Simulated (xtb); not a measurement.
# CH3ClGeO2 (SMILES [Cl][GeH]1[O]C[O]1) at GFN2-xTB

Wanted: a structure relaxation of CH3ClGeO2. 

The results are computed with xtb 6.7.1.

3 further runs of the same task are left out: 3 set aside as unsound or not needed.

**1. The molecule**

The species is CH3ClGeO2 (8 atoms), meant as a singlet with charge 0. SMILES: `[Cl][GeH]1[O]C[O]1`. The shape comes from GFN2-xTB, which is rough for such elements, and wasn't checked as a minimum. The run starts from this shape.

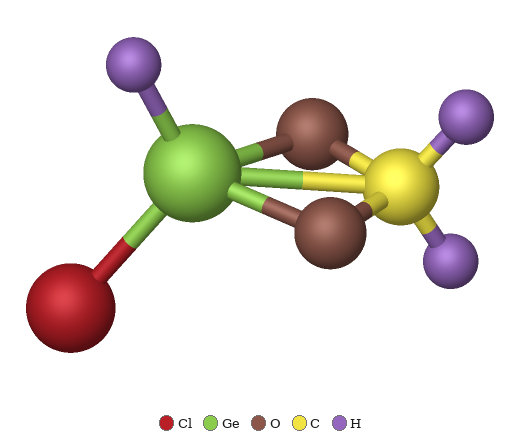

Viewed from a chosen angle; chlorine red, germanium green, oxygen brown, carbon yellow, hydrogen purple.

**2. A geometry optimisation at GFN2-xTB**

The input, input.xyz:

```xyz
8

Cl    -1.70158000     2.20437000     0.40678000
Ge    -0.16378000     0.84148000     0.73796000
O      0.77583000     0.41383000    -0.73784000
C      0.26034000    -0.89726000    -0.68480000
O     -0.61382000    -0.87292000     0.42061000
H      0.66082000     1.07433000     1.98978000
H      1.06305000    -1.62441000    -0.52878000
H     -0.28087000    -1.13942000    -1.60370000
```

Started as:

```console
$ xtb input.xyz --gfn2 -o vtight --parallel 1 | tee xtb.out
```

The program printed:

```text
* xtb version 6.7.1
[...]
          :  # basis functions                  35          :
[...]
          :  # electrons                        30          :
[...]
          :  Hamiltonian                  GFN2-xTB          :
[...]
          :  net charge                          0          :
          :  unpaired electrons                  0          :
[...]
   *** convergence criteria satisfied after 15 iterations ***
[...]
   *** GEOMETRY OPTIMIZATION CONVERGED AFTER 3 ITERATIONS ***
[...]
   *** convergence criteria satisfied after 3 iterations ***
[...]
         ::                     SUMMARY                     ::
         :::::::::::::::::::::::::::::::::::::::::::::::::::::
         :: total energy             -18.338353324855 Eh    ::
         :: gradient norm              0.000113398102 Eh/a0 ::
         :: HOMO-LUMO gap              5.371254471202 eV    ::
         ::.................................................::
         :: SCC energy               -18.400493568432 Eh    ::
         :: -> isotropic ES            0.038854468700 Eh    ::
         :: -> anisotropic ES         -0.004747294855 Eh    ::
         :: -> anisotropic XC         -0.002960137380 Eh    ::
         :: -> dispersion             -0.005138780331 Eh    ::
         :: repulsion energy           0.062140243576 Eh    ::
         :: add. restraining           0.000000000000 Eh    ::
         :: total charge              -0.000000000000 e     ::
         :::::::::::::::::::::::::::::::::::::::::::::::::::::
[...]
        15        2.0000           -0.4293064             -11.6820 (HOMO)
        16                         -0.2319164              -6.3108 (LUMO)
[...]
     #   Z          covCN         q      C6AA      α(0)
     1  17 Cl       0.818    -0.037   100.220    15.315
     2  32 Ge       3.995     0.396   163.382    22.936
     3   8 O        1.627    -0.376    20.400     6.096
     4   6 C        4.239     0.238    16.851     5.830
     5   8 O        1.627    -0.376    20.401     6.097
     6   1 H        0.934     0.085     1.927     2.170
     7   1 H        0.924     0.033     2.544     2.495
     8   1 H        0.924     0.036     2.499     2.472
[...]
molecular dipole:
                 x           y           z       tot (Debye)
 q only:        0.152       0.393       0.618
   full:        0.343       0.053       0.470       1.484
molecular quadrupole (traceless):
[...]
          | TOTAL ENERGY              -18.338353324855 Eh   |
          | GRADIENT NORM               0.000113398102 Eh/α |
          | HOMO-LUMO GAP               5.371254471202 eV   |
           -------------------------------------------------
[...]
```

Standard error:

```text
normal termination of xtb
```

It also wrote xtbopt.xyz:

```text
8
 energy: -18.338353324855 gnorm: 0.000113398102 xtb: 6.7.1
Cl          -1.70171967442545        2.20427715927591        0.40749042939613
Ge          -0.16382691572992        0.84159073512887        0.73820259101151
O            0.77582273156774        0.41370855409943       -0.73751082830358
C            0.26000832950396       -0.89713527024106       -0.68504693605876
O           -0.61508870248769       -0.87263225927566        0.41982079864307
H            0.66152270186148        1.07426648577243        1.98888006756264
H            1.06334762182913       -1.62399168659948       -0.52774875664449
H           -0.28007609211926       -1.14008371816045       -1.60407736560652
```

Run time: 0.11 s. Hardware: 1 thread of Intel Xeon at 2.70GHz, shared host.

The path in brief:

```tsv
step	energy from the first frame kept (eV)
0	0.0000
1	0.0000
2	0.0000
```

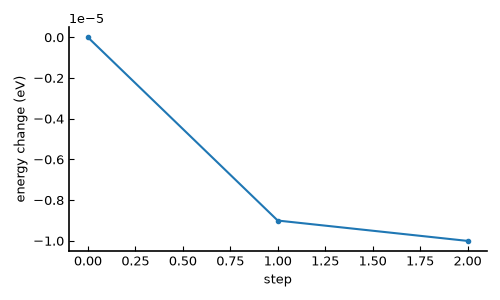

Energy along the run.

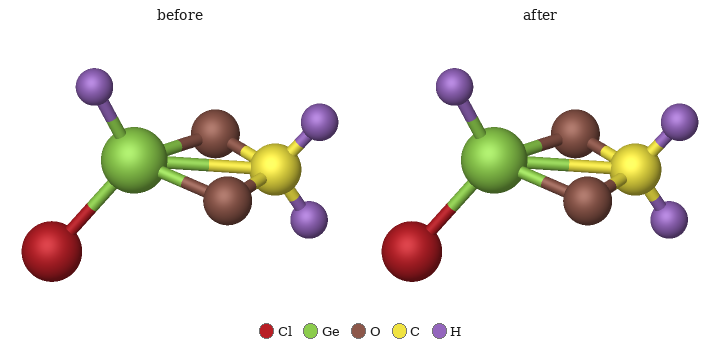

Before and after, at one scale.

After the run. Bond lengths: Cl1–Ge2 2.081 Å, Ge2–O3 1.801 Å, O3–C4 1.410 Å, Ge2–O5 1.801 Å, C4–O5 1.410 Å, Ge2–H6 1.516 Å, C4–H7 1.095 Å, C4–H8 1.093 Å. Some angles: Cl1–Ge2–O3 114.3°, Cl1–Ge2–O5 114.2°, O3–Ge2–O5 76.1°, Ge2–O3–C4 90.0°, O3–C4–O5 103.9°, Ge2–O5–C4 90.0°, Cl1–Ge2–H6 115.6°, O3–Ge2–H6 115.4°, O5–Ge2–H6 115.4°, O3–C4–H7 110.7°.

**3. Summary of results**

Level: GFN2-xTB.

```
                      quantity          value
       total energy at the end   -18.33835 Eh
                 dipole moment         1.48 D
                   HOMO energy      -11.68 eV
                   LUMO energy       -6.31 eV
                 HOMO–LUMO gap        5.37 eV
             dispersion energy  -13.49 kJ/mol
mean polarisability (D4 model)     63.4 bohr³
```

At the final geometry: Bond lengths: Cl1–Ge2 2.081 Å, Ge2–O3 1.801 Å, O3–C4 1.410 Å, Ge2–O5 1.801 Å, C4–O5 1.410 Å, Ge2–H6 1.516 Å, C4–H7 1.095 Å, C4–H8 1.093 Å. Some angles: Cl1–Ge2–O3 114.3°, Cl1–Ge2–O5 114.2°, O3–Ge2–O5 76.1°, Ge2–O3–C4 90.0°, O3–C4–O5 103.9°, Ge2–O5–C4 90.0°, Cl1–Ge2–H6 115.6°, O3–Ge2–H6 115.4°, O5–Ge2–H6 115.4°, O3–C4–H7 110.7°. The optimisation took 3 steps and changed the energy by -0.000 eV. Mulliken charges run from -0.38 on O5 to +0.40 on Ge2.
